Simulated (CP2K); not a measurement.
# Disiloxane: O 1s absorption

The O K edge of one free molecule of disiloxane (Si₂H₆O), computed by linear-response time-dependent DFT in CP2K (PBE with 45 % exact exchange, aug-pc-1 basis) at a relaxed geometry; the core level is corrected by the GW2X method. Each line is drawn as a Gaussian of 0.5 eV full width. The dashed line marks the ionisation threshold.

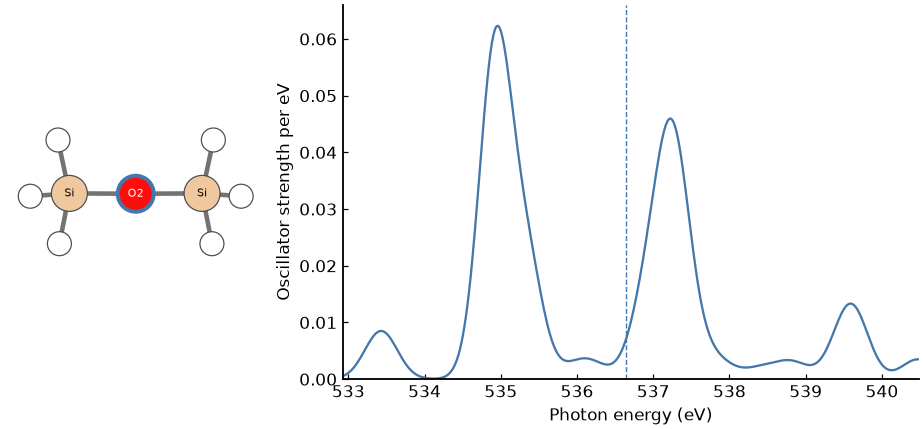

The first maximum, a weak one, lies at 533.4 eV, 3.2 eV below the threshold at 536.6 eV. Measured lines are widened by vibrations, which aren't included, and lines and thresholds may lie up to about 3 eV away. Lines above the threshold stand for a continuum and depend on the basis set.

Run time: 17 s on 2 threads of Intel Xeon 6975P-C (Granite Rapids), shared host (CP2K, core-level spectrum, PBEh(45%), all-electron, H6OSi2, 9 atoms, basis aug-pc-1).
